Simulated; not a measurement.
# C7H18O4Ti (Ti(OtBu)(OMe)3): what the fields show

```xyz
30

Ti   -0.4431    0.3827   -0.9269
O    -0.3841   -0.2389    0.7653
C     0.5555   -0.7441    1.7143
C     1.7844    0.1801    1.7339
C    -0.1460   -0.7594    3.0800
C     0.9532   -2.1643    1.2821
H     2.5451   -0.1768    2.4576
H     2.2470    0.2179    0.7267
H     1.4879    1.2093    2.0218
H    -0.4588    0.2659    3.3615
H     0.5266   -1.1511    3.8697
H    -1.0513   -1.3970    3.0385
H     1.4244   -2.1352    0.2789
H     0.0571   -2.8142    1.2279
H     1.6724   -2.6157    1.9951
O     1.1032   -0.0274   -1.7706
C     1.6267   -0.8070   -2.8050
H     0.8284   -1.3621   -3.3516
H     2.3513   -1.5555   -2.4084
H     2.1706   -0.1728   -3.5426
O    -0.6621    2.1711   -0.8690
C    -0.8532    3.2263    0.0251
H    -0.9803    2.8638    1.0726
H    -1.7607    3.8135   -0.2454
H     0.0146    3.9256    0.0067
O    -1.8269   -0.3590   -1.8142
C    -2.9516   -0.0138   -2.5676
H    -3.8797   -0.4186   -2.1020
H    -2.8834   -0.4352   -3.5969
H    -3.0671    1.0920   -2.6577
```

Geometry: PBE-D4/def2-SVP.

These are results of RKS PBE0-D4/def2-TZVP, not measurements.

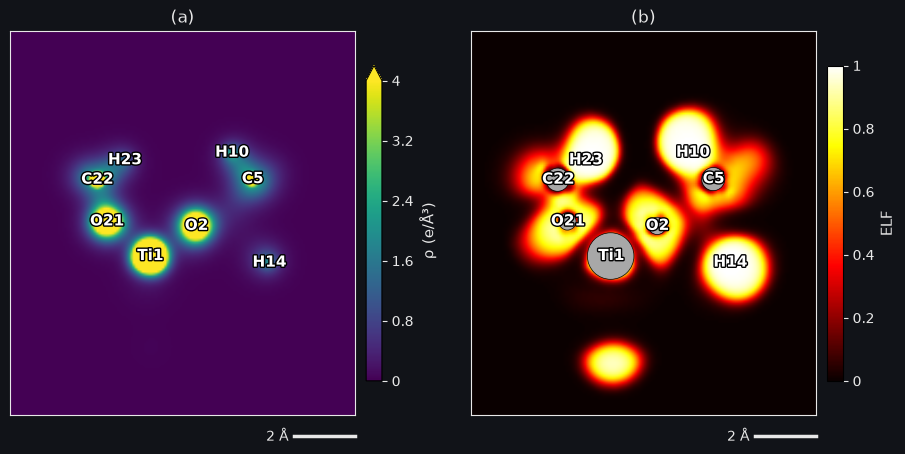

Figure 1. (a) electron density; (b) electron localisation function on the plane of atoms O2, Ti1 and O21. Grey discs cover the atomic cores in the ELF map.

### What does the map show?

The section cuts through Ti, O, C and H sites.
C–O (1.40 Å): the density is about 2.1 e/Å³ at the midpoint, with its minimum of 1.8 e/Å³ about 0.5 Å from C; the ELF peaks at about 0.90 between the atoms: a polar covalent bond.
Ti–O (1.80 Å): ρ is about 1 e/Å³ halfway; the ELF peaks at about 0.80 in the valence shell of O, 0.5 Å from its nucleus, and drops to about 0.25 between the two atoms.
C–H (1.11 Å): ρ is about 1.9 e/Å³ halfway; the ELF climbs to about 1 towards the hydrogen, as it does in any bond to H; an ordinary covalent bond to hydrogen.

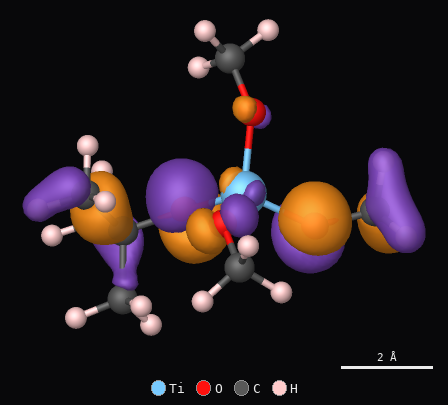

Figure 2. The HOMO at ±0.1 Å⁻³ᐟ² (orange and purple are the two phases), seen at a tilt.

### Where does this orbital lie, and at what energy?

Its weight (Hirshfeld) is mainly on O2 (about 30 %), O26 (about 25 %) and C4 (about 5 %). Its energy is −7.64 eV.

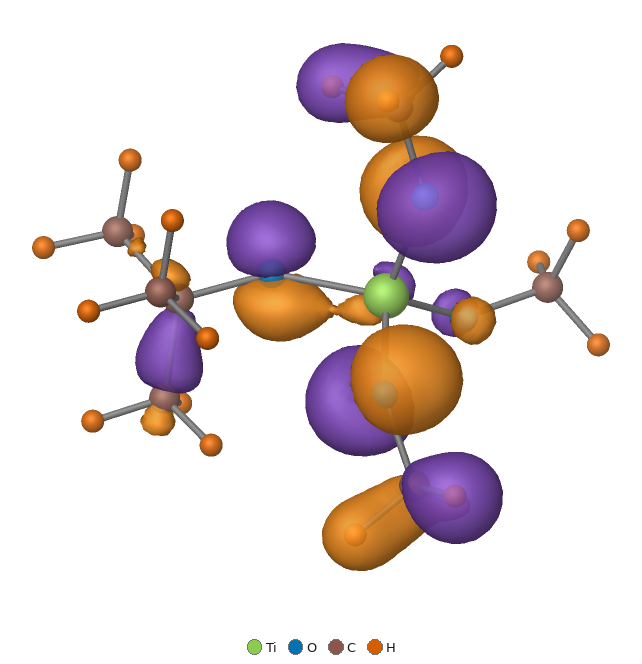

Figure 3. The HOMO−1 at ±0.1 Å⁻³ᐟ² (orange and purple are the two phases), seen across its widest extent.

### Where does this orbital lie, and at what energy?

By Hirshfeld shares it lies mainly on O16 (about 25 %), O21 (about 25 %) and O2 (about 10 %). Its energy is −7.67 eV.

Run time: the PBE0-D4/def2-TZVP single point behind this (30 atoms in its input) needed 29 s of wall time on 4 threads of Arm Neoverse V2. Launch command: `dft run in.yaml --threads 4 --pin off --events-out ev --progress --plain --max-ram 6963MiB`. The host was shared, and the program was a development build.
